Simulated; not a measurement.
BSiH$_{5}$ClF: nudged elastic band (part 1 of 2)

System: BSiH$_{5}$ClF.
Method: RHF/def2-SVP.

The run did not end well. It belongs to a series of runs on one base structure; here: band between the two ends.

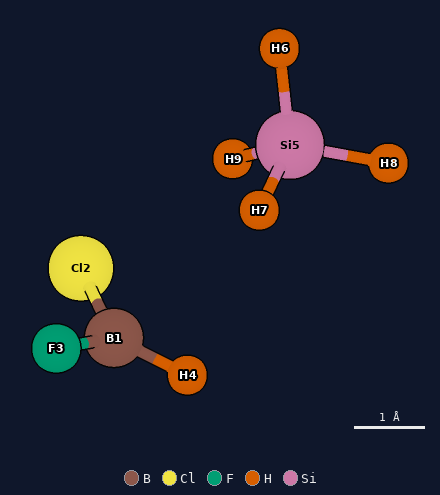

**Figure 1.** The structure as given in the input (ball-and-stick view, seen at a tilt; atoms are numbered from 1 in the order of the input). Bond lengths as drawn: B–Cl 1.75 Å, B–F 1.30 Å, B–H 1.19 Å and H–Si 1.48 Å.

What the run reported

| quantity | value |
| --- | --- |
| outcome | not converged |
| barrier, forward (band not converged) | 3.614 eV |
| barrier, backward | 2.225 eV |
| hardware | 1 thread of Arm Neoverse V1, 24 GiB of memory available, shared host |
| wall time | 7.5 min |
| peak memory | 0.16 GiB |

What went wrong

The run did not converge: “NEB band did not converge after 60 iterations: max|band force component| = 1.67e0 eV/Å (threshold 5.0e-2); raise `neb.max_iterations` in a new run, which can start from the last band evaluated (`neb.initial_path`, with `crystal.atoms` and `neb.final_atoms` set to its first and last images), add images, or start from endpoints closer to local minima …” Its last values are not results.

The input
```yaml
crystal:
  periodic: [false, false, false]
  atoms:
    - { symbol: B, position_ang: [0.050619, -1.171295, -0.093604] }
    - { symbol: Cl, position_ang: [-0.106757, -2.062789, 1.409077] }
    - { symbol: F, position_ang: [1.236616, -1.011476, -0.606126] }
    - { symbol: H, position_ang: [-0.904751, -0.722093, -0.639859] }
    - { symbol: Si, position_ang: [0.074313, 3.237885, 1.207651] }
    - { symbol: H, position_ang: [0.762294, 3.994895, 2.278016] }
    - { symbol: H, position_ang: [0.815183, 3.388375, -0.065837] }
    - { symbol: H, position_ang: [-1.305254, 3.750478, 1.041318] }
    - { symbol: H, position_ang: [0.020237, 1.802818, 1.576065] }
basis:
  gaussian: { orbitals: def2-SVP }
hamiltonian:
  xc: hf
neb:
  order_check: false
  images: 5
  f_tol: 0.05
  max_iterations: 60
  optimiser: lbfgs
  climbing: true
  final_atoms:
    - { symbol: B, position_ang: [0.1884718, 0.72589806, -0.30228826] }
    - { symbol: Cl, position_ang: [-0.67897209, -0.62453246, 2.63444789] }
    - { symbol: F, position_ang: [1.26282205, -0.00752448, -0.06260831] }
    - { symbol: H, position_ang: [-0.64103134, 0.23367096, -1.01929523] }
    - { symbol: Si, position_ang: [0.0342396, 2.61712625, 0.48015217] }
    - { symbol: H, position_ang: [0.94787666, 2.81601038, 1.63246256] }
    - { symbol: H, position_ang: [0.38724697, 3.60585181, -0.57468034] }
    - { symbol: H, position_ang: [-1.36097677, 2.88439465, 0.91003569] }
    - { symbol: H, position_ang: [0.50282313, -1.04409717, 2.40847482] }
  initial_path:
    images:
      - { positions_ang: [[0.050619, -1.171295, -0.093604], [-0.106757, -2.062789, 1.409077], [1.236616, -1.011476, -0.606126], [-0.904751, -0.722093, -0.639859], [0.074313, 3.237885, 1.207651], [0.762294, 3.994895, 2.278016], [0.815183, 3.388375, -0.065837], [-1.305254, 3.750478, 1.041318], [0.020237, 1.802818, 1.576065]] }
      - { positions_ang: [[0.04473196, -0.78311445, -0.05912571], [-0.075343, -1.37109602, 1.67914498], [1.22083176, -0.67258974, -0.61296342], [-0.93148786, -0.49065123, -0.62860133], [0.07841817, 2.86971723, 1.03915607], [0.71970538, 3.39483456, 2.2033599], [0.85264033, 3.23097314, -0.11019144], [-1.29254358, 3.3936954, 0.92791198], [0.02554683, 1.6350291, 1.66800996]] }
      - { positions_ang: [[0.03884493, -0.39493389, -0.02464742], [-0.04392899, -0.67940304, 1.94921296], [1.20504753, -0.33370348, -0.61980084], [-0.95822473, -0.25920945, -0.61734366], [0.08252334, 2.50154946, 0.87066114], [0.67711676, 2.79477412, 2.1287038], [0.89009767, 3.07357127, -0.15454588], [-1.27983317, 3.03691281, 0.81450597], [0.03085667, 1.4672402, 1.75995492]] }
      - { positions_ang: [[0.03295789, -0.00675334, 0.00983088], [-0.01251499, 0.01228994, 2.21928094], [1.18926329, 0.00518279, -0.62663826], [-0.98496159, -0.02776768, -0.60608599], [0.08662851, 2.13338169, 0.70216622], [0.63452813, 2.19471368, 2.05404769], [0.927555, 2.91616941, -0.19890031], [-1.26712275, 2.68013021, 0.70109995], [0.0361665, 1.2994513, 1.85189988]] }
      - { positions_ang: [[0.08479586, 0.23746379, -0.09420883], [-0.23466736, -0.19998419, 2.35766992], [1.21378288, 0.00094703, -0.43862828], [-0.87031817, 0.05937853, -0.7438224], [0.06916554, 2.29462988, 0.62816153], [0.73897764, 2.40181258, 1.91351932], [0.74745232, 3.14606354, -0.32416032], [-1.29840742, 2.74821836, 0.7707452], [0.19171871, 0.51826848, 2.03742486]] }
      - { positions_ang: [[0.13663383, 0.48168092, -0.19824854], [-0.45681973, -0.41225833, 2.49605891], [1.23830246, -0.00328872, -0.25061829], [-0.75567476, 0.14652475, -0.88155881], [0.05170257, 2.45587806, 0.55415685], [0.84342715, 2.60891148, 1.77299094], [0.56734965, 3.37595768, -0.44942033], [-1.32969209, 2.81630651, 0.84039044], [0.34727092, -0.26291435, 2.22294984]] }
      - { positions_ang: [[0.1884718, 0.72589806, -0.30228826], [-0.67897209, -0.62453246, 2.63444789], [1.26282205, -0.00752448, -0.06260831], [-0.64103134, 0.23367096, -1.01929523], [0.0342396, 2.61712625, 0.48015217], [0.94787666, 2.81601038, 1.63246256], [0.38724697, 3.60585181, -0.57468034], [-1.36097677, 2.88439465, 0.91003569], [0.50282313, -1.04409717, 2.40847482]] }
```

Launched with:
```bash
dft run input.yaml --threads 1 --pin off --max-ram 2048MiB --backend cpu --events-out ev --progress --plain --runs-dir out
```

The program's output
```
Engine: dft, aarch64-unknown-linux-gnu
Functional definition: HF
  exchange = exact_x
  correlation = 0
925 factors; integrals over basis functions are off by at most 2.3e-4 eV
mean field evaluation 1: about -23813.7836 eV, gradient 2.5e1 eV
mean field evaluation 2: about -23813.8752 eV, gradient 2.6e1 eV
mean field evaluation 4: about -23815.6998 eV, gradient 2.7e0 eV
mean field evaluation 8: about -23815.7375 eV, gradient 1.4e-1 eV
mean field -23815.73760670 eV, -875.2122141595 hartree, gradient 4.4e-5 eV, S^2 0.000000; 0 other end points of the search recorded, 0 dependent functions left out
the calculation of the forces begins
reference -23815.73760670 eV, -875.2122141595 hartree; 25, 25 occupied and 64, 64 virtual orbitals, 925 factors
926 factors; integrals over basis functions are off by at most 6.8e-4 eV
mean field evaluation 16: about -23814.3066 eV, gradient 3.0e0 eV
mean field -23814.34832749 eV, -875.1611590901 hartree, gradient 5.7e-5 eV, S^2 0.000000; 0 other end points of the search recorded, 0 dependent functions left out
[... from here on the field's lines of each further geometry are left out, up to the last ...]
NEB iter   1: max|band force component| = 4.545e1 eV/Å  barrier→ = 9.2073 eV  barrier← = 7.8180 eV  Δτ_max = 0.2000 Å  (247 SCF iters)
NEB iter   2: max|band force component| = 6.483e0 eV/Å  barrier→ = 6.9417 eV  barrier← = 5.5524 eV  Δτ_max = 0.0307 Å  (180 SCF iters)
NEB iter   3: max|band force component| = 5.573e0 eV/Å  barrier→ = 6.3114 eV  barrier← = 4.9221 eV  Δτ_max = 0.1543 Å  (170 SCF iters)
NEB iter   4: max|band force component| = 2.201e0 eV/Å  barrier→ = 4.2495 eV  barrier← = 2.8602 eV  Δτ_max = 0.0986 Å  (167 SCF iters)
NEB iter   5: max|band force component| = 2.394e0 eV/Å  barrier→ = 3.6497 eV  barrier← = 2.2605 eV  Δτ_max = 0.0433 Å  (168 SCF iters)
NEB iter   6: max|band force component| = 1.144e0 eV/Å  barrier→ = 3.5771 eV  barrier← = 2.1879 eV  Δτ_max = 0.0476 Å  (167 SCF iters)
NEB iter   7: max|band force component| = 1.660e0 eV/Å  barrier→ = 3.4751 eV  barrier← = 2.0858 eV  Δτ_max = 0.0270 Å  (167 SCF iters)
NEB iter   8: max|band force component| = 8.358e-1 eV/Å  barrier→ = 3.4462 eV  barrier← = 2.0570 eV  Δτ_max = 0.0260 Å  (168 SCF iters)
NEB iter   9: max|band force component| = 8.692e-1 eV/Å  barrier→ = 3.4018 eV  barrier← = 2.0125 eV  Δτ_max = 0.0156 Å  (171 SCF iters)
NEB iter  10: max|band force component| = 6.533e-1 eV/Å  barrier→ = 3.3833 eV  barrier← = 1.9940 eV  Δτ_max = 0.0565 Å  (170 SCF iters)
NEB iter  11: max|band force component| = 1.459e0 eV/Å  barrier→ = 3.2934 eV  barrier← = 1.9041 eV  Δτ_max = 0.0253 Å  (169 SCF iters)
NEB iter  12: max|band force component| = 6.274e-1 eV/Å  barrier→ = 3.2731 eV  barrier← = 1.8839 eV  Δτ_max = 0.0190 Å  (168 SCF iters)
NEB iter  13: max|band force component| = 7.039e-1 eV/Å  barrier→ = 3.2381 eV  barrier← = 1.8488 eV  Δτ_max = 0.0124 Å  (171 SCF iters)
NEB iter  14: max|band force component| = 7.309e-1 eV/Å  barrier→ = 3.2154 eV  barrier← = 1.8261 eV  Δτ_max = 0.0127 Å  (170 SCF iters)
NEB iter  15: max|band force component| = 7.328e-1 eV/Å  barrier→ = 3.1920 eV  barrier← = 1.8027 eV  Δτ_max = 0.0125 Å  (165 SCF iters)
NEB iter  16: max|band force component| = 7.123e-1 eV/Å  barrier→ = 3.1687 eV  barrier← = 1.7795 eV  Δτ_max = 0.2000 Å  (164 SCF iters)
NEB iter  17: max|band force component| = 4.790e0 eV/Å  barrier→ = 3.1347 eV  barrier← = 1.7454 eV  Δτ_max = 0.0692 Å  (165 SCF iters)
NEB iter  18: max|band force component| = 7.516e-1 eV/Å  barrier→ = 2.9123 eV  barrier← = 1.5230 eV  Δτ_max = 0.0078 Å  (168 SCF iters)
NEB iter  19: max|band force component| = 5.530e-1 eV/Å  barrier→ = 2.9001 eV  barrier← = 1.5109 eV  Δτ_max = 0.0559 Å  (157 SCF iters)
NEB iter  20: max|band force component| = 1.310e0 eV/Å  barrier→ = 2.8731 eV  barrier← = 1.4839 eV  Δτ_max = 0.0194 Å  (165 SCF iters)
NEB iter  21: max|band force component| = 2.530e-1 eV/Å  barrier→ = 2.8489 eV  barrier← = 1.4596 eV  CI = image 3  Δτ_max = 0.0053 Å  (157 SCF iters)
NEB iter  22: max|band force component| = 2.887e-1 eV/Å  barrier→ = 2.8452 eV  barrier← = 1.4560 eV  CI = image 3  Δτ_max = 0.0047 Å  (157 SCF iters)
NEB iter  23: max|band force component| = 3.209e-1 eV/Å  barrier→ = 2.8431 eV  barrier← = 1.4539 eV  CI = image 3  Δτ_max = 0.0051 Å  (155 SCF iters)
NEB iter  24: max|band force component| = 3.444e-1 eV/Å  barrier→ = 2.8418 eV  barrier← = 1.4526 eV  CI = image 3  Δτ_max = 0.0053 Å  (154 SCF iters)
NEB iter  25: max|band force component| = 3.629e-1 eV/Å  barrier→ = 2.8411 eV  barrier← = 1.4519 eV  CI = image 3  Δτ_max = 0.0055 Å  (155 SCF iters)
NEB iter  26: max|band force component| = 3.784e-1 eV/Å  barrier→ = 2.8409 eV  barrier← = 1.4516 eV  CI = image 3  Δτ_max = 0.0057 Å  (154 SCF iters)
NEB iter  27: max|band force component| = 3.922e-1 eV/Å  barrier→ = 2.8412 eV  barrier← = 1.4519 eV  CI = image 3  Δτ_max = 0.0059 Å  (154 SCF iters)
NEB iter  28: max|band force component| = 4.050e-1 eV/Å  barrier→ = 2.8418 eV  barrier← = 1.4526 eV  CI = image 3  Δτ_max = 0.0061 Å  (155 SCF iters)
NEB iter  29: max|band force component| = 4.174e-1 eV/Å  barrier→ = 2.8430 eV  barrier← = 1.4537 eV  CI = image 3  Δτ_max = 0.0062 Å  (155 SCF iters)
NEB iter  30: max|band force component| = 4.297e-1 eV/Å  barrier→ = 2.8445 eV  barrier← = 1.4552 eV  CI = image 3  Δτ_max = 0.0064 Å  (155 SCF iters)
NEB iter  31: max|band force component| = 4.422e-1 eV/Å  barrier→ = 2.8465 eV  barrier← = 1.4573 eV  CI = image 3  Δτ_max = 0.0066 Å  (154 SCF iters)
NEB iter  32: max|band force component| = 4.551e-1 eV/Å  barrier→ = 2.8491 eV  barrier← = 1.4598 eV  CI = image 3  Δτ_max = 0.0068 Å  (154 SCF iters)
NEB iter  33: max|band force component| = 4.688e-1 eV/Å  barrier→ = 2.8521 eV  barrier← = 1.4628 eV  CI = image 3  Δτ_max = 0.0070 Å  (154 SCF iters)
NEB iter  34: max|band force component| = 4.834e-1 eV/Å  barrier→ = 2.8557 eV  barrier← = 1.4664 eV  CI = image 3  Δτ_max = 0.0073 Å  (153 SCF iters)
NEB iter  35: max|band force component| = 4.991e-1 eV/Å  barrier→ = 2.8599 eV  barrier← = 1.4707 eV  CI = image 3  Δτ_max = 0.0075 Å  (153 SCF iters)
NEB iter  36: max|band force component| = 5.160e-1 eV/Å  barrier→ = 2.8648 eV  barrier← = 1.4756 eV  CI = image 3  Δτ_max = 0.0078 Å  (151 SCF iters)
NEB iter  37: max|band force component| = 5.343e-1 eV/Å  barrier→ = 2.8705 eV  barrier← = 1.4812 eV  CI = image 3  Δτ_max = 0.0081 Å  (152 SCF iters)
NEB iter  38: max|band force component| = 5.541e-1 eV/Å  barrier→ = 2.8769 eV  barrier← = 1.4876 eV  CI = image 3  Δτ_max = 0.0084 Å  (153 SCF iters)
NEB iter  39: max|band force component| = 5.756e-1 eV/Å  barrier→ = 2.8842 eV  barrier← = 1.4949 eV  CI = image 3  Δτ_max = 0.0087 Å  (152 SCF iters)
NEB iter  40: max|band force component| = 5.990e-1 eV/Å  barrier→ = 2.8925 eV  barrier← = 1.5032 eV  CI = image 3  Δτ_max = 0.0091 Å  (152 SCF iters)
NEB iter  41: max|band force component| = 6.244e-1 eV/Å  barrier→ = 2.9019 eV  barrier← = 1.5126 eV  CI = image 3  Δτ_max = 0.0095 Å  (153 SCF iters)
NEB iter  42: max|band force component| = 6.520e-1 eV/Å  barrier→ = 2.9125 eV  barrier← = 1.5232 eV  CI = image 3  Δτ_max = 0.0100 Å  (150 SCF iters)
NEB iter  43: max|band force component| = 6.819e-1 eV/Å  barrier→ = 2.9244 eV  barrier← = 1.5352 eV  CI = image 3  Δτ_max = 0.0104 Å  (151 SCF iters)
NEB iter  44: max|band force component| = 7.144e-1 eV/Å  barrier→ = 2.9379 eV  barrier← = 1.5486 eV  CI = image 3  Δτ_max = 0.0109 Å  (149 SCF iters)
NEB iter  45: max|band force component| = 7.496e-1 eV/Å  barrier→ = 2.9530 eV  barrier← = 1.5637 eV  CI = image 3  Δτ_max = 0.0115 Å  (150 SCF iters)
NEB iter  46: max|band force component| = 7.878e-1 eV/Å  barrier→ = 2.9700 eV  barrier← = 1.5807 eV  CI = image 3  Δτ_max = 0.0120 Å  (151 SCF iters)
NEB iter  47: max|band force component| = 8.290e-1 eV/Å  barrier→ = 2.9892 eV  barrier← = 1.5999 eV  CI = image 3  Δτ_max = 0.0127 Å  (151 SCF iters)
NEB iter  48: max|band force component| = 8.735e-1 eV/Å  barrier→ = 3.0107 eV  barrier← = 1.6214 eV  CI = image 3  Δτ_max = 0.0133 Å  (151 SCF iters)
NEB iter  49: max|band force component| = 9.214e-1 eV/Å  barrier→ = 3.0348 eV  barrier← = 1.6456 eV  CI = image 3  Δτ_max = 0.0140 Å  (151 SCF iters)
NEB iter  50: max|band force component| = 9.730e-1 eV/Å  barrier→ = 3.0620 eV  barrier← = 1.6728 eV  CI = image 3  Δτ_max = 0.0148 Å  (153 SCF iters)
NEB iter  51: max|band force component| = 1.028e0 eV/Å  barrier→ = 3.0926 eV  barrier← = 1.7033 eV  CI = image 3  Δτ_max = 0.0156 Å  (153 SCF iters)
NEB iter  52: max|band force component| = 1.087e0 eV/Å  barrier→ = 3.1270 eV  barrier← = 1.7378 eV  CI = image 3  Δτ_max = 0.0164 Å  (152 SCF iters)
NEB iter  53: max|band force component| = 1.150e0 eV/Å  barrier→ = 3.1658 eV  barrier← = 1.7765 eV  CI = image 3  Δτ_max = 0.0173 Å  (153 SCF iters)
NEB iter  54: max|band force component| = 1.216e0 eV/Å  barrier→ = 3.2094 eV  barrier← = 1.8201 eV  CI = image 3  Δτ_max = 0.0183 Å  (151 SCF iters)
NEB iter  55: max|band force component| = 1.286e0 eV/Å  barrier→ = 3.2585 eV  barrier← = 1.8692 eV  CI = image 3  Δτ_max = 0.0193 Å  (151 SCF iters)
NEB iter  56: max|band force component| = 1.359e0 eV/Å  barrier→ = 3.3138 eV  barrier← = 1.9246 eV  CI = image 3  Δτ_max = 0.0204 Å  (154 SCF iters)
NEB iter  57: max|band force component| = 1.435e0 eV/Å  barrier→ = 3.3762 eV  barrier← = 1.9869 eV  CI = image 3  Δτ_max = 0.0214 Å  (155 SCF iters)
NEB iter  58: max|band force component| = 1.512e0 eV/Å  barrier→ = 3.4464 eV  barrier← = 2.0571 eV  CI = image 3  Δτ_max = 0.0226 Å  (154 SCF iters)
```
